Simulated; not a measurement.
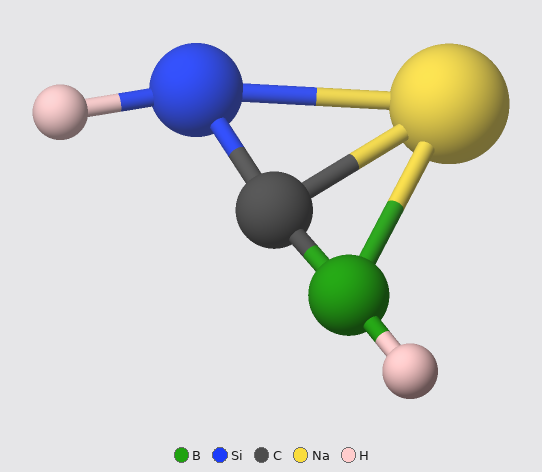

The computed structure is the end point of a PBE0-D4/def2-TZVP optimisation. No frequency run is at hand to confirm it as a minimum. Level of theory: RKS PBE0-D4/def2-TZVPP.

Estimate the HOMO energy (Kohn–Sham orbital).

−5.10 eV.

Estimate the LUMO energy (Kohn–Sham orbital).

−1.69 eV.

Cost: a run of the PBE0-D4/def2-TZVPP calculation behind this (6 atoms in its input) took 4.2 s of wall time on 2 threads of Intel Xeon Platinum 8259CL. The host was shared, and the program was a development build.
